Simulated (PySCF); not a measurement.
# [Au3S]+: relaxation and vibrations of the singlet

Aim: relax [Au3S]+ as a singlet from a hand-made T-shaped geometry, check by its vibrations whether the end is a minimum, and collect its spectrum and constants.

The runs use PySCF 2.14.0; PBE0, basis S def2-SVP, Au def2-SVP with ECP60, scalar-relativistic core potentials, no spin–orbit coupling, density fitting.

## 1. The starting structure

4 atoms, charge 1, spin multiplicity 1.

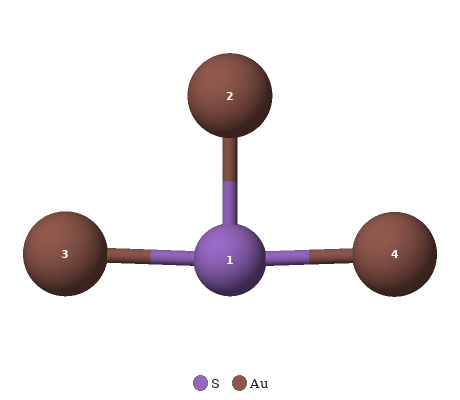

The starting geometry (sulfur purple, gold brown); atoms are numbered from 1 in the order of the file.

Coordinates in bohr (charge 1 multiplicity 1):
```
S     0.0000    0.0000   -1.4221
Au    0.0000    0.0000    2.7818
Au    4.2012    0.0000   -1.2755
Au   -4.2012    0.0000   -1.2755
```

## 2. T-shaped start, singlet: relaxation

One driver script runs all steps and calls PySCF; scf.py shows how it sets up the SCF of each step. The optimiser is the driver's own. Before each start the driver seeks the lowest SCF state from one or more starting densities and follows internal instabilities, so scf.py alone need not reach the same state.

The program finds C2v symmetry in the start, which this walk keeps.

scf.py

```python
from pyscf import gto, scf, dft
mol = gto.M(atom='''
S      0.000000     0.000000    -0.752548
Au     0.000000     0.000000     1.472052
Au     2.223200    -0.000000    -0.674948
Au    -2.223200     0.000000    -0.674948''',
    basis={'S': 'def2-SVP', 'Au': 'def2-SVP'},
    ecp={'Au': 'def2-SVP'},
    charge=1, spin=0)
mf = dft.RKS(mol, xc='PBE0')
mf.grids.atom_grid = (50, 194)
aux = {'S': 'def2-universal-JKFIT', 'Au': 'def2-universal-JKFIT'}
mf = mf.density_fit(auxbasis=aux)
mf.kernel()
```

The optimiser's trace:

```
step  energy (Eh)  change (kJ/mol)  largest symmetric gradient (Eh/bohr)
   0  -804.855887             0.00                               0.02486
   1  -804.860435           -11.94                               0.01207
   2  -804.863015           -18.71                               0.00503
   3  -804.863907           -21.06                               0.00807
   4  -804.865749           -25.89                               0.01335
   5  -804.867312           -30.00                               0.01683
   6  -804.869649           -36.13                               0.01258
   7  -804.871454           -40.87                               0.01116
   8  -804.871791           -41.76                               0.00556
   9  -804.871983           -42.26                               0.00138
  10  -804.872030           -42.38                               0.00028
  11  -804.872030           -42.38                               0.00016
```

The walk ran for 67 s (4 threads, shared host).

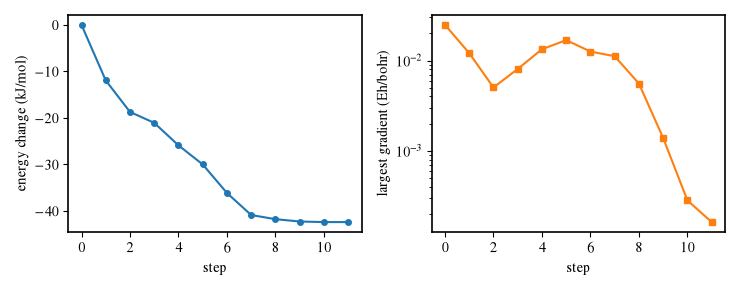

Energy and largest gradient along the walk.

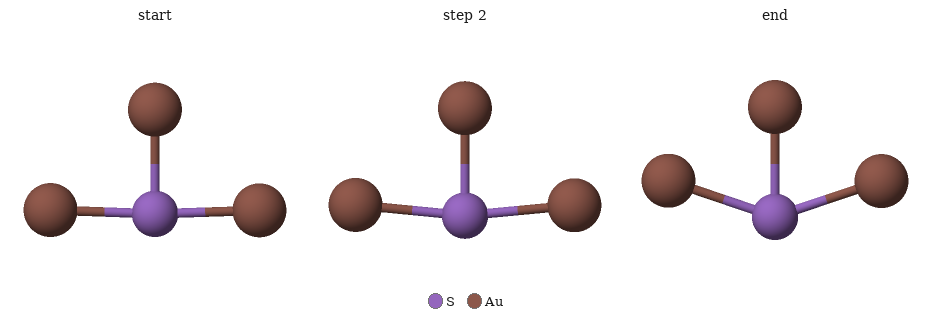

The geometry along the walk, at one scale.

After 11 steps and 42.4 kJ/mol it ends at C2v: Au–Au 2.762 Å (×2), S–Au 2.345 Å, S–Au 2.393 Å (×2); Au–Au–Au 110.3°, Au–Au–S 53.5° (×2), Au–Au–S 55.2° (×2), Au–S–Au 71.3° (×2), Au–S–Au 142.6°.

## 3. Is it a minimum? Harmonic modes

On the finer grid the gradient is checked again; gradients at displacements of ±0.01 bohr then give force constants and infrared intensities.

Changes to scf.py since step 2:

```diff
@@ -3,4 +3,4 @@
-S      0.000000     0.000000    -0.752548
-Au     0.000000     0.000000     1.472052
-Au     2.223200    -0.000000    -0.674948
-Au    -2.223200     0.000000    -0.674948''',
+S     -0.000000    -0.000000    -1.226344
+Au     0.000000     0.000000     1.118102
+Au     2.266499    -0.000000    -0.459563
+Au    -2.266499     0.000000    -0.459563''',
@@ -11 +11 @@
-mf.grids.atom_grid = (50, 194)
+mf.grids.atom_grid = (75, 302)
```

This SCF starts from the last density.

Log of the central SCF (cycles and frontier levels):

```text
init E= -804.871935948659
  HOMO = -0.426020626229031  LUMO = -0.312974753708721  gap/eV = 3.07613
cycle= 1 E= -804.871935948431  delta_E= 2.28e-10  |g|= 3.35e-05  |ddm|= 6.59e-05
  HOMO = -0.426015329418719  LUMO = -0.312973376068169  gap/eV = 3.07603
cycle= 2 E= -804.871935947378  delta_E= 1.05e-09  |g|= 7.08e-05  |ddm|= 0.00014
  HOMO = -0.426019279648857  LUMO = -0.312974290391715  gap/eV = 3.07611
cycle= 3 E= -804.871935948723  delta_E= -1.34e-09  |g|= 3.53e-06  |ddm|= 9.62e-05
  HOMO = -0.426019019019772  LUMO = -0.312974284098919  gap/eV = 3.07610
cycle= 4 E= -804.871935948725  delta_E= -2.5e-12  |g|= 2.85e-07  |ddm|= 4.73e-06
  HOMO = -0.426019068271602  LUMO = -0.312974306020346  gap/eV = 3.07610
Extra cycle  E= -804.871935948729  delta_E= -3.41e-12  |g|= 3.84e-07  |ddm|= 6.11e-07
converged SCF energy = -804.871935948729
```

The whole step took 87 s.

Geometry: C2v; Au–Au 2.762 Å (×2), S–Au 2.344 Å, S–Au 2.393 Å (×2); Au–Au–Au 110.3°, Au–Au–S 53.5° (×2), Au–Au–S 55.2° (×2), Au–S–Au 71.3° (×2), Au–S–Au 142.6°.

Modes, for the most abundant isotopes:

```json
{"symmetry": "b1", "ω (cm⁻¹)": "64i", "IR (km/mol)": "2.2"}
{"symmetry": "a1", "ω (cm⁻¹)": "78", "IR (km/mol)": "0.0"}
{"symmetry": "b2", "ω (cm⁻¹)": "96", "IR (km/mol)": "0.1"}
{"symmetry": "a1", "ω (cm⁻¹)": "97", "IR (km/mol)": "0.0"}
{"symmetry": "b2", "ω (cm⁻¹)": "286", "IR (km/mol)": "1.0"}
{"symmetry": "a1", "ω (cm⁻¹)": "305", "IR (km/mol)": "0.3"}
```

With 1 mode imaginary (up to 64i cm⁻¹) this point is a saddle.

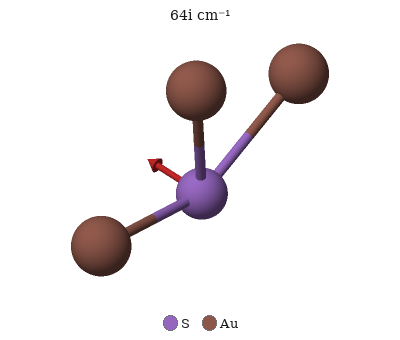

The imaginary mode, as arrows.

Properties at this point:

- Dipole moment about the centre of mass: 1.13 D
- Highest occupied level: -11.59 eV
- Lowest empty level: -8.52 eV
- Rotational constants: 0.04465, 0.00833, 0.007021 cm⁻¹
- Zero-point energy (real modes): 5.2 kJ/mol
- Principal polarisabilities: 58.7, 83.6, 147.9 bohr³
- Principal traceless quadrupole moments about the centre of mass: -22.67, -8.82, 31.49 D Å

Populations by atom (charges in e):

| atom | Mulliken | Löwdin | polar tensor | Mayer order to S1 |
| --- | --- | --- | --- | --- |
| S1 | -0.23 | 0.46 | -0.13 | – |
| Au2 | 0.31 | 0.10 | 0.37 | 0.88 |
| Au3,4 | 0.46 | 0.22 | 0.38 | 0.74 |

Outer orbital energies (eV). occupied: -14.22, -14.09, -13.86, -13.81, -13.78, -12.82, -12.59, -11.59; empty: -8.52, -7.75, -7.49, -4.65.

Mulliken populations on S1: s 5.94, p 10.21, d 0.08.

## 4. Following the imaginary mode

The start is the last point, displaced along its most imaginary mode.

The program finds Cs symmetry in the start, which this walk keeps. Threshold on the gradient: 0.0003 Eh/bohr, with a further test on the energy change.

Changes to scf.py since step 3:

```diff
@@ -3,4 +3,4 @@
-S     -0.000000    -0.000000    -1.226344
-Au     0.000000     0.000000     1.118102
-Au     2.266499    -0.000000    -0.459563
-Au    -2.266499     0.000000    -0.459563''',
+S     -0.000000    -0.250000    -1.226317
+Au    -0.000000    -0.019723     1.118129
+Au     2.266499     0.030152    -0.459535
+Au    -2.266499     0.030152    -0.459535''',
@@ -11 +11 @@
-mf.grids.atom_grid = (75, 302)
+mf.grids.atom_grid = (50, 194)
```

Steps of the walk:

```
step  energy (Eh)  change (kJ/mol)  largest symmetric gradient (Eh/bohr)
   0  -804.872480             0.00                               0.00403
   1  -804.873864            -3.63                               0.00422
   2  -804.876240            -9.87                               0.00913
   3  -804.878358           -15.43                               0.01419
   4  -804.883087           -27.85                               0.01297
   5  -804.889776           -45.41                               0.01521
   6  -804.895107           -59.41                               0.00830
   7  -804.897231           -64.98                               0.00858
   8  -804.897531           -65.77                               0.00725
   9  -804.897886           -66.70                               0.00078
  10  -804.897924           -66.80                               0.00087
  11  -804.898030           -67.08                               0.00086
  12  -804.898055           -67.15                               0.00062
  13  -804.898057           -67.15                               0.00045
  14  -804.898053           -67.14                               0.00022
  15  -804.898052           -67.14                               0.00007
```

The walk took 92 s.

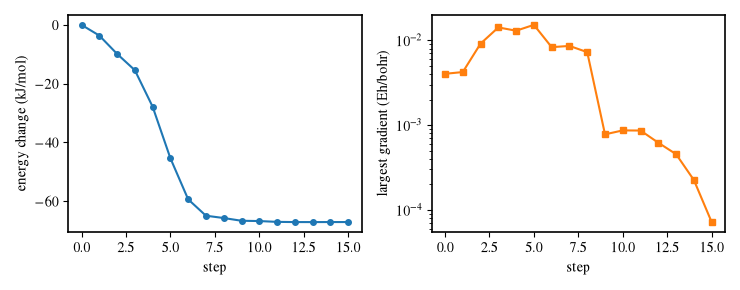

Energy and largest gradient along the walk.

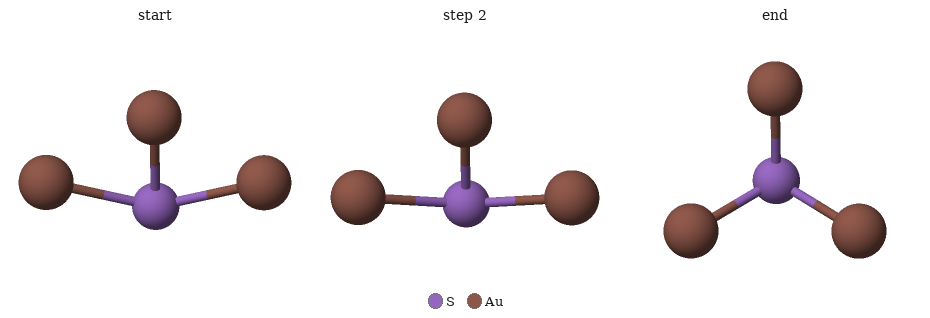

The geometry along the walk, at one scale.

It settles in Cs symmetry, 67.1 kJ/mol below the start, after 15 steps: S–Au 2.293 Å (×3); Au–S–Au 97.4° (×2), Au–S–Au 99.5°.

## 5. Is it a minimum? Harmonic modes

The point was taken to the finer grid, but the Hessian ran out of time, so its nature is unknown.

## 6. Outcome

| quantity | value |
| --- | --- |
| relaxations | 2 |
| converged | 2 |
| saddle points found | 1 |
| minima found | 0 |

In words: No minimum was confirmed: the time limit cut the work short. The C2v point found is a saddle, so the minimum has another shape. No equilibrium property of the molecule follows from this session.
